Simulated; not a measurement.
# Run report: CH8AlN, molecular dynamics (part 1 of 3)

CH8AlN, computed with RKS PBE0/6-31G*.

It belongs to a series of runs on one base structure; here: dynamics from the highest image of the converged band. Figures and captions count atoms from 1; the log counts them from 0 in places.

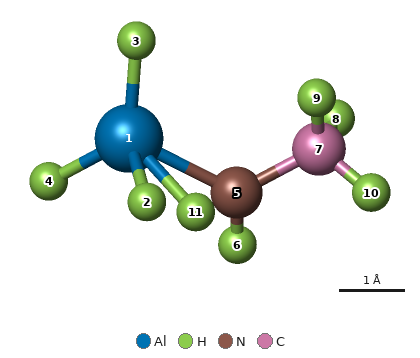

Fig. 1: The starting structure (ball-and-stick view, seen at a tilt; atoms are numbered from 1 in the order of the input). Sticks mark near contacts.

### Summary

```csv
quantity,value
outcome,finished
mean temperature over the second half,681 K
trajectory,"200 steps, 100 fs"
ensemble,nve
temperature in the input,100.0 K
time step,0.5 fs
potential energy (last step),−9246.6735 eV
mean-field energy (last step),−9246.6735 eV
largest force (length of the vector) (last step),1.262 eV/Å
hardware,"1 thread of Intel Xeon (Granite Rapids), 32 GiB of memory available, shared host"
wall time,5.3 min
peak memory,0.14 GiB
```

So short a trajectory is not equilibrated.

### Input file
```yaml
crystal:
  periodic: [false, false, false]
  atoms:
    - { symbol: Al, position_ang: [0.023989, -0.515341, -0.115253] }
    - { symbol: H, position_ang: [-0.557181, 0.373507, 1.390451] }
    - { symbol: H, position_ang: [1.492868, 0.028564, -0.396265] }
    - { symbol: H, position_ang: [-1.197826, -0.4739, -1.134899] }
    - { symbol: "N", position_ang: [-0.058857, -1.902731, 1.190084] }
    - { symbol: H, position_ang: [-0.855118, -2.5325, 1.171358] }
    - { symbol: C, position_ang: [1.104278, -2.501417, 1.824558] }
    - { symbol: H, position_ang: [1.519441, -3.336059, 1.242255] }
    - { symbol: H, position_ang: [1.893164, -1.747507, 1.919133] }
    - { symbol: H, position_ang: [0.875574, -2.870607, 2.832366] }
    - { symbol: H, position_ang: [-0.445432, -0.56411, 1.632211] }
basis:
  gaussian: { orbitals: "6-31G*" }
hamiltonian:
  xc: pbe0
md:
  timestep: 0.5
  n_steps: 200
  ensemble: nve
  temperature: 100.0
  initial_velocities: maxwell_boltzmann
  seed: 4219
```

Run as:
```bash
dft run input.yaml --threads 1 --pin off --max-ram 2048MiB --backend cpu --events-out ev --progress --plain --runs-dir out
```

### The program's output
```
Engine: dft, x86_64-unknown-linux-gnu
Functional definition: PBE0
  parameter a = 0.25
  parameter kappa = 0.804
  parameter beta = 0.06672455060314922
  exchange = (1 - a)*pbe_x(kappa = kappa, mu = beta*pi^2/3) + a*exact_x
  correlation = pbe_c(beta = beta)
771 factors; integrals over basis functions are off by at most 5.3e-4 eV
mean field evaluation 1: about -9241.1184 eV, gradient 4.8e1 eV
mean field evaluation 2: about -9233.7575 eV, gradient 7.3e1 eV
mean field evaluation 4: about -9246.0128 eV, gradient 2.9e0 eV
mean field evaluation 8: about -9246.0435 eV, gradient 4.0e-2 eV
mean field -9246.04351620 eV, -339.7858320271 hartree, gradient 3.1e-5 eV, S^2 0.000000; 0 other end points of the search recorded, 0 dependent functions left out
the calculation of the forces begins
reference -9246.04354757 eV, -339.7858331799 hartree; 17, 17 occupied and 48, 48 virtual orbitals, 771 factors
md step     0: t =     0.00 fs  T =   100.0 K  F+E_penalty+E_count = -9246.04351620 eV  E_kin = 0.116334 eV  conserved = -9245.92718220 eV  (23 SCF iters)
these checks for a lower state are left out or cut short: starts, cluster_reference, orbital_swaps, neighbouring_geometries, increment
771 factors; integrals over basis functions are off by at most 5.3e-4 eV
mean field evaluation 16: about -9246.0400 eV, gradient 5.3e-1 eV
mean field -9246.04101119 eV, -339.7857399695 hartree, gradient 2.0e-5 eV, S^2 0.000000; 0 other end points of the search recorded, 0 dependent functions left out
the calculation of the forces begins
reference -9246.04104258 eV, -339.7857411230 hartree; 17, 17 occupied and 48, 48 virtual orbitals, 771 factors
md step     1: t =     0.50 fs  T =    97.9 K  F+E_penalty+E_count = -9246.04101119 eV  E_kin = 0.113873 eV  conserved = -9245.92713790 eV  (22 SCF iters)
[... from here on the SCF iterations and repeated set-up lines of each step are left out, up to the last step ...]
md step     2: t =     1.00 fs  T =    92.5 K  F+E_penalty+E_count = -9246.03456271 eV  E_kin = 0.107565 eV  conserved = -9245.92699805 eV  (22 SCF iters)
md step     3: t =     1.50 fs  T =    85.6 K  F+E_penalty+E_count = -9246.02636143 eV  E_kin = 0.099538 eV  conserved = -9245.92682334 eV  (22 SCF iters)
md step     4: t =     2.00 fs  T =    79.4 K  F+E_penalty+E_count = -9246.01910407 eV  E_kin = 0.092402 eV  conserved = -9245.92670252 eV  (22 SCF iters)
md step     5: t =     2.50 fs  T =    75.6 K  F+E_penalty+E_count = -9246.01464646 eV  E_kin = 0.087948 eV  conserved = -9245.92669849 eV  (22 SCF iters)
md step     6: t =     3.00 fs  T =    74.2 K  F+E_penalty+E_count = -9246.01306570 eV  E_kin = 0.086262 eV  conserved = -9245.92680328 eV  (22 SCF iters)
md step     7: t =     3.50 fs  T =    73.8 K  F+E_penalty+E_count = -9246.01277410 eV  E_kin = 0.085829 eV  conserved = -9245.92694553 eV  (22 SCF iters)
md step     8: t =     4.00 fs  T =    72.7 K  F+E_penalty+E_count = -9246.01158780 eV  E_kin = 0.084547 eV  conserved = -9245.92704054 eV  (22 SCF iters)
md step     9: t =     4.50 fs  T =    69.6 K  F+E_penalty+E_count = -9246.00801347 eV  E_kin = 0.080973 eV  conserved = -9245.92704072 eV  (22 SCF iters)
md step    10: t =     5.00 fs  T =    64.5 K  F+E_penalty+E_count = -9246.00200160 eV  E_kin = 0.075050 eV  conserved = -9245.92695114 eV  (22 SCF iters)
md step    11: t =     5.50 fs  T =    58.5 K  F+E_penalty+E_count = -9245.99490481 eV  E_kin = 0.068092 eV  conserved = -9245.92681313 eV  (22 SCF iters)
md step    12: t =     6.00 fs  T =    53.5 K  F+E_penalty+E_count = -9245.98885906 eV  E_kin = 0.062181 eV  conserved = -9245.92667845 eV  (22 SCF iters)
md step    13: t =     6.50 fs  T =    51.0 K  F+E_penalty+E_count = -9245.98597590 eV  E_kin = 0.059386 eV  conserved = -9245.92659012 eV  (22 SCF iters)
md step    14: t =     7.00 fs  T =    52.5 K  F+E_penalty+E_count = -9245.98765460 eV  E_kin = 0.061081 eV  conserved = -9245.92657323 eV  (23 SCF iters)
md step    15: t =     7.50 fs  T =    58.1 K  F+E_penalty+E_count = -9245.99417610 eV  E_kin = 0.067544 eV  conserved = -9245.92663202 eV  (23 SCF iters)
md step    16: t =     8.00 fs  T =    67.0 K  F+E_penalty+E_count = -9246.00463786 eV  E_kin = 0.077889 eV  conserved = -9245.92674931 eV  (22 SCF iters)
md step    17: t =     8.50 fs  T =    77.7 K  F+E_penalty+E_count = -9246.01724063 eV  E_kin = 0.090353 eV  conserved = -9245.92688782 eV  (25 SCF iters)
md step    18: t =     9.00 fs  T =    88.5 K  F+E_penalty+E_count = -9246.02989594 eV  E_kin = 0.102899 eV  conserved = -9245.92699663 eV  (25 SCF iters)
md step    19: t =     9.50 fs  T =    98.0 K  F+E_penalty+E_count = -9246.04103376 eV  E_kin = 0.114006 eV  conserved = -9245.92702728 eV  (25 SCF iters)
md step    20: t =    10.00 fs  T =   106.1 K  F+E_penalty+E_count = -9246.05034229 eV  E_kin = 0.123383 eV  conserved = -9245.92695931 eV  (24 SCF iters)
md step    21: t =    10.50 fs  T =   113.7 K  F+E_penalty+E_count = -9246.05905140 eV  E_kin = 0.132230 eV  conserved = -9245.92682129 eV  (24 SCF iters)
md step    22: t =    11.00 fs  T =   122.7 K  F+E_penalty+E_count = -9246.06945803 eV  E_kin = 0.142771 eV  conserved = -9245.92668661 eV  (24 SCF iters)
md step    23: t =    11.50 fs  T =   135.1 K  F+E_penalty+E_count = -9246.08379315 eV  E_kin = 0.157161 eV  conserved = -9245.92663169 eV  (24 SCF iters)
md step    24: t =    12.00 fs  T =   151.6 K  F+E_penalty+E_count = -9246.10305599 eV  E_kin = 0.176372 eV  conserved = -9245.92668448 eV  (24 SCF iters)
md step    25: t =    12.50 fs  T =   171.7 K  F+E_penalty+E_count = -9246.12657380 eV  E_kin = 0.199766 eV  conserved = -9245.92680764 eV  (24 SCF iters)
md step    26: t =    13.00 fs  T =   193.9 K  F+E_penalty+E_count = -9246.15253651 eV  E_kin = 0.225605 eV  conserved = -9245.92693195 eV  (24 SCF iters)
md step    27: t =    13.50 fs  T =   216.6 K  F+E_penalty+E_count = -9246.17903029 eV  E_kin = 0.252024 eV  conserved = -9245.92700583 eV  (24 SCF iters)
md step    28: t =    14.00 fs  T =   238.8 K  F+E_penalty+E_count = -9246.20485016 eV  E_kin = 0.277834 eV  conserved = -9245.92701642 eV  (24 SCF iters)
md step    29: t =    14.50 fs  T =   260.3 K  F+E_penalty+E_count = -9246.22974610 eV  E_kin = 0.302767 eV  conserved = -9245.92697883 eV  (24 SCF iters)
md step    30: t =    15.00 fs  T =   281.4 K  F+E_penalty+E_count = -9246.25422983 eV  E_kin = 0.327313 eV  conserved = -9245.92691654 eV  (23 SCF iters)
md step    31: t =    15.50 fs  T =   302.9 K  F+E_penalty+E_count = -9246.27922182 eV  E_kin = 0.352370 eV  conserved = -9245.92685152 eV  (22 SCF iters)
md step    32: t =    16.00 fs  T =   325.7 K  F+E_penalty+E_count = -9246.30569396 eV  E_kin = 0.378889 eV  conserved = -9245.92680499 eV  (22 SCF iters)
md step    33: t =    16.50 fs  T =   350.3 K  F+E_penalty+E_count = -9246.33432640 eV  E_kin = 0.407530 eV  conserved = -9245.92679668 eV  (23 SCF iters)
md step    34: t =    17.00 fs  T =   376.8 K  F+E_penalty+E_count = -9246.36519770 eV  E_kin = 0.438358 eV  conserved = -9245.92684014 eV  (23 SCF iters)
md step    35: t =    17.50 fs  T =   404.6 K  F+E_penalty+E_count = -9246.39759021 eV  E_kin = 0.470657 eV  conserved = -9245.92693368 eV  (24 SCF iters)
md step    36: t =    18.00 fs  T =   432.4 K  F+E_penalty+E_count = -9246.43003895 eV  E_kin = 0.502984 eV  conserved = -9245.92705459 eV  (24 SCF iters)
md step    37: t =    18.50 fs  T =   458.6 K  F+E_penalty+E_count = -9246.46070832 eV  E_kin = 0.533547 eV  conserved = -9245.92716121 eV  (24 SCF iters)
md step    38: t =    19.00 fs  T =   482.1 K  F+E_penalty+E_count = -9246.48805187 eV  E_kin = 0.560845 eV  conserved = -9245.92720640 eV  (24 SCF iters)
md step    39: t =    19.50 fs  T =   502.3 K  F+E_penalty+E_count = -9246.51152887 eV  E_kin = 0.584367 eV  conserved = -9245.92716152 eV  (24 SCF iters)
md step    40: t =    20.00 fs  T =   520.0 K  F+E_penalty+E_count = -9246.53201035 eV  E_kin = 0.604972 eV  conserved = -9245.92703862 eV  (24 SCF iters)
md step    41: t =    20.50 fs  T =   537.0 K  F+E_penalty+E_count = -9246.55155091 eV  E_kin = 0.624656 eV  conserved = -9245.92689477 eV  (24 SCF iters)
md step    42: t =    21.00 fs  T =   555.0 K  F+E_penalty+E_count = -9246.57247858 eV  E_kin = 0.645669 eV  conserved = -9245.92680980 eV  (22 SCF iters)
md step    43: t =    21.50 fs  T =   575.3 K  F+E_penalty+E_count = -9246.59614491 eV  E_kin = 0.669299 eV  conserved = -9245.92684632 eV  (22 SCF iters)
md step    44: t =    22.00 fs  T =   597.4 K  F+E_penalty+E_count = -9246.62196493 eV  E_kin = 0.694958 eV  conserved = -9245.92700706 eV  (22 SCF iters)
md step    45: t =    22.50 fs  T =   619.1 K  F+E_penalty+E_count = -9246.64740133 eV  E_kin = 0.720184 eV  conserved = -9245.92721713 eV  (22 SCF iters)
md step    46: t =    23.00 fs  T =   637.6 K  F+E_penalty+E_count = -9246.66913032 eV  E_kin = 0.741769 eV  conserved = -9245.92736109 eV  (24 SCF iters)
md step    47: t =    23.50 fs  T =   651.1 K  F+E_penalty+E_count = -9246.68482029 eV  E_kin = 0.757464 eV  conserved = -9245.92735632 eV  (24 SCF iters)
md step    48: t =    24.00 fs  T =   659.5 K  F+E_penalty+E_count = -9246.69441971 eV  E_kin = 0.767216 eV  conserved = -9245.92720411 eV  (24 SCF iters)
md step    49: t =    24.50 fs  T =   664.6 K  F+E_penalty+E_count = -9246.70017881 eV  E_kin = 0.773198 eV  conserved = -9245.92698032 eV  (22 SCF iters)
md step    50: t =    25.00 fs  T =   669.4 K  F+E_penalty+E_count = -9246.70550649 eV  E_kin = 0.778719 eV  conserved = -9245.92678756 eV  (22 SCF iters)
md step    51: t =    25.50 fs  T =   676.2 K  F+E_penalty+E_count = -9246.71336924 eV  E_kin = 0.786660 eV  conserved = -9245.92670880 eV  (22 SCF iters)
md step    52: t =    26.00 fs  T =   686.1 K  F+E_penalty+E_count = -9246.72497132 eV  E_kin = 0.798192 eV  conserved = -9245.92677961 eV  (22 SCF iters)
md step    53: t =    26.50 fs  T =   698.2 K  F+E_penalty+E_count = -9246.73918707 eV  E_kin = 0.812210 eV  conserved = -9245.92697702 eV  (22 SCF iters)
md step    54: t =    27.00 fs  T =   709.8 K  F+E_penalty+E_count = -9246.75294333 eV  E_kin = 0.825724 eV  conserved = -9245.92721982 eV  (22 SCF iters)
md step    55: t =    27.50 fs  T =   717.9 K  F+E_penalty+E_count = -9246.76251993 eV  E_kin = 0.835130 eV  conserved = -9245.92738978 eV  (24 SCF iters)
md step    56: t =    28.00 fs  T =   720.4 K  F+E_penalty+E_count = -9246.76540389 eV  E_kin = 0.838023 eV  conserved = -9245.92738065 eV  (24 SCF iters)
md step    57: t =    28.50 fs  T =   717.5 K  F+E_penalty+E_count = -9246.76188364 eV  E_kin = 0.834713 eV  conserved = -9245.92717097 eV  (24 SCF iters)
md step    58: t =    29.00 fs  T =   712.1 K  F+E_penalty+E_count = -9246.75528703 eV  E_kin = 0.828418 eV  conserved = -9245.92686921 eV  (22 SCF iters)
md step    59: t =    29.50 fs  T =   708.0 K  F+E_penalty+E_count = -9246.75027330 eV  E_kin = 0.823612 eV  conserved = -9245.92666177 eV  (22 SCF iters)
md step    60: t =    30.00 fs  T =   707.7 K  F+E_penalty+E_count = -9246.75001687 eV  E_kin = 0.823340 eV  conserved = -9245.92667694 eV  (22 SCF iters)
md step    61: t =    30.50 fs  T =   711.2 K  F+E_penalty+E_count = -9246.75429058 eV  E_kin = 0.827405 eV  conserved = -9245.92688560 eV  (22 SCF iters)
md step    62: t =    31.00 fs  T =   715.8 K  F+E_penalty+E_count = -9246.75989090 eV  E_kin = 0.832754 eV  conserved = -9245.92713642 eV  (22 SCF iters)
md step    63: t =    31.50 fs  T =   718.3 K  F+E_penalty+E_count = -9246.76290550 eV  E_kin = 0.835627 eV  conserved = -9245.92727861 eV  (24 SCF iters)
md step    64: t =    32.00 fs  T =   716.7 K  F+E_penalty+E_count = -9246.76102627 eV  E_kin = 0.833772 eV  conserved = -9245.92725384 eV  (22 SCF iters)
md step    65: t =    32.50 fs  T =   711.2 K  F+E_penalty+E_count = -9246.75450365 eV  E_kin = 0.827401 eV  conserved = -9245.92710278 eV  (22 SCF iters)
md step    66: t =    33.00 fs  T =   703.7 K  F+E_penalty+E_count = -9246.74557298 eV  E_kin = 0.818655 eV  conserved = -9245.92691756 eV  (21 SCF iters)
md step    67: t =    33.50 fs  T =   696.5 K  F+E_penalty+E_count = -9246.73704993 eV  E_kin = 0.810264 eV  conserved = -9245.92678596 eV  (22 SCF iters)
md step    68: t =    34.00 fs  T =   691.3 K  F+E_penalty+E_count = -9246.73096154 eV  E_kin = 0.804207 eV  conserved = -9245.92675404 eV  (22 SCF iters)
md step    69: t =    34.50 fs  T =   688.5 K  F+E_penalty+E_count = -9246.72781994 eV  E_kin = 0.801008 eV  conserved = -9245.92681188 eV  (22 SCF iters)
md step    70: t =    35.00 fs  T =   687.6 K  F+E_penalty+E_count = -9246.72677263 eV  E_kin = 0.799869 eV  conserved = -9245.92690333 eV  (22 SCF iters)
md step    71: t =    35.50 fs  T =   687.2 K  F+E_penalty+E_count = -9246.72646384 eV  E_kin = 0.799502 eV  conserved = -9245.92696155 eV  (22 SCF iters)
md step    72: t =    36.00 fs  T =   686.9 K  F+E_penalty+E_count = -9246.72603931 eV  E_kin = 0.799080 eV  conserved = -9245.92695913 eV  (22 SCF iters)
md step    73: t =    36.50 fs  T =   686.5 K  F+E_penalty+E_count = -9246.72553994 eV  E_kin = 0.798607 eV  conserved = -9245.92693341 eV  (22 SCF iters)
md step    74: t =    37.00 fs  T =   686.3 K  F+E_penalty+E_count = -9246.72535186 eV  E_kin = 0.798408 eV  conserved = -9245.92694393 eV  (22 SCF iters)
md step    75: t =    37.50 fs  T =   686.3 K  F+E_penalty+E_count = -9246.72535592 eV  E_kin = 0.798362 eV  conserved = -9245.92699376 eV  (22 SCF iters)
md step    76: t =    38.00 fs  T =   685.8 K  F+E_penalty+E_count = -9246.72488908 eV  E_kin = 0.797874 eV  conserved = -9245.92701467 eV  (22 SCF iters)
md step    77: t =    38.50 fs  T =   684.9 K  F+E_penalty+E_count = -9246.72370819 eV  E_kin = 0.796760 eV  conserved = -9245.92694855 eV  (22 SCF iters)
md step    78: t =    39.00 fs  T =   684.2 K  F+E_penalty+E_count = -9246.72281730 eV  E_kin = 0.795995 eV  conserved = -9245.92682249 eV  (22 SCF iters)
md step    79: t =    39.50 fs  T =   685.4 K  F+E_penalty+E_count = -9246.72408477 eV  E_kin = 0.797358 eV  conserved = -9245.92672666 eV  (22 SCF iters)
md step    80: t =    40.00 fs  T =   689.6 K  F+E_penalty+E_count = -9246.72893208 eV  E_kin = 0.802201 eV  conserved = -9245.92673088 eV  (22 SCF iters)
md step    81: t =    40.50 fs  T =   696.6 K  F+E_penalty+E_count = -9246.73727600 eV  E_kin = 0.810441 eV  conserved = -9245.92683549 eV  (22 SCF iters)
md step    82: t =    41.00 fs  T =   705.3 K  F+E_penalty+E_count = -9246.74747643 eV  E_kin = 0.820488 eV  conserved = -9245.92698843 eV  (22 SCF iters)
md step    83: t =    41.50 fs  T =   713.4 K  F+E_penalty+E_count = -9246.75710185 eV  E_kin = 0.829975 eV  conserved = -9245.92712717 eV  (22 SCF iters)
md step    84: t =    42.00 fs  T =   719.2 K  F+E_penalty+E_count = -9246.76392113 eV  E_kin = 0.836720 eV  conserved = -9245.92720065 eV  (22 SCF iters)
md step    85: t =    42.50 fs  T =   721.7 K  F+E_penalty+E_count = -9246.76675639 eV  E_kin = 0.839584 eV  conserved = -9245.92717251 eV  (24 SCF iters)
md step    86: t =    43.00 fs  T =   721.2 K  F+E_penalty+E_count = -9246.76607614 eV  E_kin = 0.839042 eV  conserved = -9245.92703388 eV  (21 SCF iters)
md step    87: t =    43.50 fs  T =   719.7 K  F+E_penalty+E_count = -9246.76408941 eV  E_kin = 0.837256 eV  conserved = -9245.92683328 eV  (23 SCF iters)
md step    88: t =    44.00 fs  T =   719.7 K  F+E_penalty+E_count = -9246.76392058 eV  E_kin = 0.837236 eV  conserved = -9245.92668447 eV  (23 SCF iters)
md step    89: t =    44.50 fs  T =   723.0 K  F+E_penalty+E_count = -9246.76783996 eV  E_kin = 0.841137 eV  conserved = -9245.92670318 eV  (22 SCF iters)
md step    90: t =    45.00 fs  T =   729.5 K  F+E_penalty+E_count = -9246.77553286 eV  E_kin = 0.848626 eV  conserved = -9245.92690708 eV  (22 SCF iters)
md step    91: t =    45.50 fs  T =   736.4 K  F+E_penalty+E_count = -9246.78386734 eV  E_kin = 0.856684 eV  conserved = -9245.92718360 eV  (22 SCF iters)
md step    92: t =    46.00 fs  T =   740.3 K  F+E_penalty+E_count = -9246.78860501 eV  E_kin = 0.861235 eV  conserved = -9245.92736984 eV  (22 SCF iters)
md step    93: t =    46.50 fs  T =   738.8 K  F+E_penalty+E_count = -9246.78688679 eV  E_kin = 0.859525 eV  conserved = -9245.92736197 eV  (22 SCF iters)
md step    94: t =    47.00 fs  T =   732.1 K  F+E_penalty+E_count = -9246.77884929 eV  E_kin = 0.851684 eV  conserved = -9245.92716579 eV  (22 SCF iters)
md step    95: t =    47.50 fs  T =   722.6 K  F+E_penalty+E_count = -9246.76755105 eV  E_kin = 0.840669 eV  conserved = -9245.92688161 eV  (22 SCF iters)
md step    96: t =    48.00 fs  T =   714.1 K  F+E_penalty+E_count = -9246.75740506 eV  E_kin = 0.830750 eV  conserved = -9245.92665465 eV  (22 SCF iters)
md step    97: t =    48.50 fs  T =   709.4 K  F+E_penalty+E_count = -9246.75192140 eV  E_kin = 0.825317 eV  conserved = -9245.92660428 eV  (22 SCF iters)
md step    98: t =    49.00 fs  T =   709.3 K  F+E_penalty+E_count = -9246.75187261 eV  E_kin = 0.825116 eV  conserved = -9245.92675693 eV  (22 SCF iters)
md step    99: t =    49.50 fs  T =   711.6 K  F+E_penalty+E_count = -9246.75491150 eV  E_kin = 0.827890 eV  conserved = -9245.92702142 eV  (22 SCF iters)
md step   100: t =    50.00 fs  T =   713.2 K  F+E_penalty+E_count = -9246.75698431 eV  E_kin = 0.829748 eV  conserved = -9245.92723649 eV  (22 SCF iters)
md step   101: t =    50.50 fs  T =   711.3 K  F+E_penalty+E_count = -9246.75479355 eV  E_kin = 0.827523 eV  conserved = -9245.92727017 eV  (22 SCF iters)
md step   102: t =    51.00 fs  T =   705.5 K  F+E_penalty+E_count = -9246.74779792 eV  E_kin = 0.820689 eV  conserved = -9245.92710880 eV  (22 SCF iters)
md step   103: t =    51.50 fs  T =   697.6 K  F+E_penalty+E_count = -9246.73841073 eV  E_kin = 0.811541 eV  conserved = -9245.92686955 eV  (22 SCF iters)
md step   104: t =    52.00 fs  T =   690.7 K  F+E_penalty+E_count = -9246.73024035 eV  E_kin = 0.803530 eV  conserved = -9245.92671054 eV  (22 SCF iters)
```
